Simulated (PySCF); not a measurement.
**NMR shielding calculation, with input and output: CH11NOSi3**

System: CH11NOSi3.
Method: GIAO PBE0/pcSseg-1 NMR shielding, non-relativistic, gas phase (PySCF 2.14.0).

The geometry comes from this level: GFN2-xTB. Figures and captions count atoms from 1; the log counts them from 0 in places.

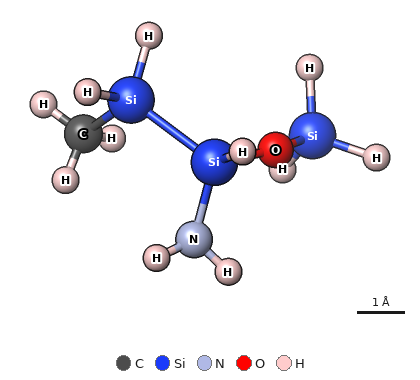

Fig. 1: The structure as given in the input (ball-and-stick view, seen at a tilt). Bond lengths as drawn: C–H 1.09 Å, C–Si 1.90 Å, H–N 1.01 Å, H–Si 1.46 to 1.48 Å, N–Si 1.73 Å, O–Si 1.61 to 1.63 Å and Si–Si 2.30 Å.

Input file:
```
{"job": {"kind": "nmr", "xc": "PBE0", "basis": "pcSseg-1", "pop": false}, "charge": 0, "multiplicity": 1}
C      2.392600    -0.654912    -0.110965
Si     1.259120     0.003728     1.271188
Si    -0.598300     1.091310     0.463480
N     -0.174587     1.834584    -1.037560
O     -1.797527     0.051747     0.084581
Si    -2.441118    -1.309909    -0.487024
H      3.278125    -1.141289     0.288644
H      1.868660    -1.377868    -0.730650
H      2.725177     0.149261    -0.761697
H      0.946938    -1.138343     2.149274
H      2.073597     0.914947     2.099692
H     -1.319662     1.979697     1.392679
H     -0.913433     2.109284    -1.666565
H      0.565283     2.516542    -1.059065
H     -2.324331    -2.318380     0.566875
H     -1.715679    -1.725522    -1.688314
H     -3.831863    -0.972848    -0.784480
```

The first line tells a small driver script what to run in PySCF; the rest is the geometry in Å.

Run on 1 CPU thread, shared host.

Command:
```bash
OMP_NUM_THREADS=1 python <driver script> task.json out
```

What the program printed:
```
coarse grid: 14928 points
cycle   1  E = -1042.4723485447  dE =  3.554e-01  |g| = 8.851e-01  |ddm| = 3.641e+00
cycle   2  E = -1042.2347106895  dE =  2.376e-01  |g| = 1.404e+00  |ddm| = 1.932e+00
cycle   3  E = -1042.6172619515  dE = -3.826e-01  |g| = 1.283e-01  |ddm| = 1.399e+00
cycle   4  E = -1042.6197793661  dE = -2.517e-03  |g| = 6.203e-02  |ddm| = 1.467e-01
cycle   5  E = -1042.6206066486  dE = -8.273e-04  |g| = 1.025e-02  |ddm| = 6.280e-02
cycle   6  E = -1042.6206288083  dE = -2.216e-05  |g| = 3.247e-03  |ddm| = 1.416e-02
cycle   7  E = -1042.6206312112  dE = -2.403e-06  |g| = 6.737e-04  |ddm| = 3.175e-03
final grid: 128280 points
cycle   8  E = -1042.6609127023  dE = -1.594e-05  |g| = 9.873e-03  |ddm| = 1.802e-02
cycle   9  E = -1042.6608895713  dE =  2.313e-05  |g| = 1.467e-02  |ddm| = 1.832e-02
cycle  10  E = -1042.6609317091  dE = -4.214e-05  |g| = 1.042e-03  |ddm| = 1.154e-02
cycle  11  E = -1042.6609319199  dE = -2.107e-07  |g| = 2.370e-04  |ddm| = 9.784e-04
cycle  12  E = -1042.6609319327  dE = -1.287e-08  |g| = 5.360e-05  |ddm| = 2.722e-04
cycle  13  E = -1042.6609319332  dE = -5.093e-10  |g| = 2.360e-05  |ddm| = 6.262e-05
```

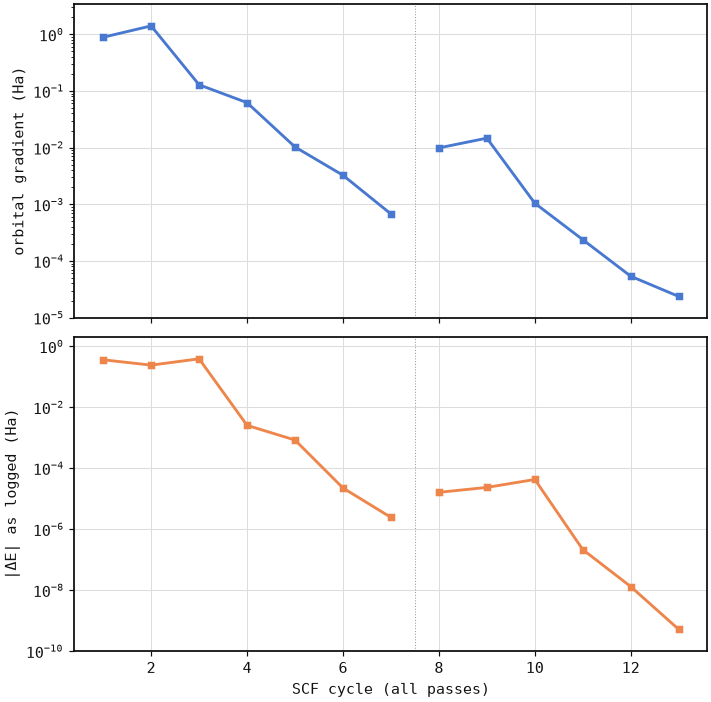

Fig. 2: Convergence of the self-consistent field: orbital gradient and size of the energy change against the SCF cycle. The dotted line marks the change from a coarse to the final integration grid. The first 7 cycles use a coarse grid, the final grid takes over at cycle 8, and the field converges after 13 cycles in all.

```
converged SCF energy = -1042.6609319332

GIAO shielding tensors (ppm)
atom      isotropic    diamagn.    paramagn.     s11        s22        s33       span
  0 C      197.685     253.959     -56.273    190.972    200.411    201.674     10.701
  1 Si     438.585     882.296    -443.712    410.154    421.612    483.988     73.835
  2 Si     363.671     879.433    -515.761    329.833    375.562    385.619     55.786
  3 N      244.206     318.462     -74.257    197.102    252.588    282.927     85.824
  4 O      312.505     399.871     -87.366    235.252    317.647    384.617    149.364
  5 Si     395.809     880.305    -484.497    355.472    365.834    466.120    110.648
  6 H       31.390      29.199       2.191     26.378     28.023     39.769     13.391
  7 H       31.440      33.344      -1.904     26.479     29.503     38.338     11.859
  8 H       31.528      31.965      -0.437     26.494     29.648     38.442     11.948
  9 H       27.878      30.938      -3.060     24.841     25.885     32.908      8.067
 10 H       28.051      30.120      -2.068     24.785     25.934     33.435      8.650
 11 H       25.864      28.891      -3.027     22.512     23.768     31.313      8.801
 12 H       31.030      30.967       0.063     23.733     27.664     41.693     17.959
 13 H       31.782      31.630       0.152     24.968     27.530     42.849     17.880
 14 H       26.556      29.988      -3.432     23.051     25.173     31.443      8.393
 15 H       26.494      30.847      -4.352     23.004     25.460     31.020      8.016
 16 H       26.595      28.593      -1.998     22.988     24.752     32.046      9.058
```

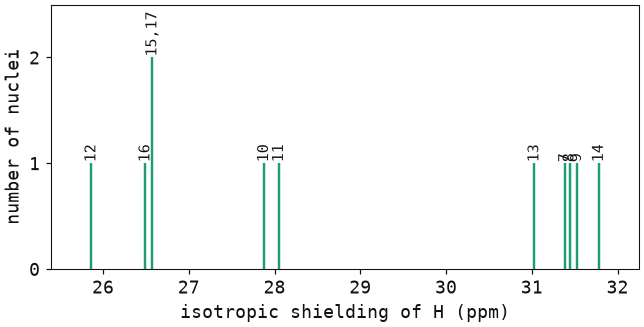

Fig. 3: Isotropic shieldings of the hydrogen nuclei in this fixed geometry, labelled by atom number; shielding grows to the right, so chemical shift grows to the left. The least shielded is H12 (25.9 ppm), the most shielded H14 (31.8 ppm).

Summary:

```json
{"quantity": "outcome", "value": "converged"}
{"quantity": "total energy", "value": "−1042.660932 hartree"}
{"quantity": "HOMO", "value": "−7.21 eV"}
{"quantity": "LUMO", "value": "−0.07 eV"}
{"quantity": "dipole moment", "value": "1.47 D"}
{"quantity": "isotropic shielding, C", "value": "197.7 ppm"}
{"quantity": "isotropic shielding, Si", "value": "363.7 to 438.6 ppm"}
{"quantity": "isotropic shielding, N", "value": "244.2 ppm"}
{"quantity": "isotropic shielding, O", "value": "312.5 ppm"}
{"quantity": "isotropic shielding, H", "value": "25.9 to 31.8 ppm"}
{"quantity": "wall time", "value": "68 s"}
{"quantity": "peak memory", "value": "0.94 GiB"}
```

Settings chosen away from the usual ones: PBE0/pcSseg-1.
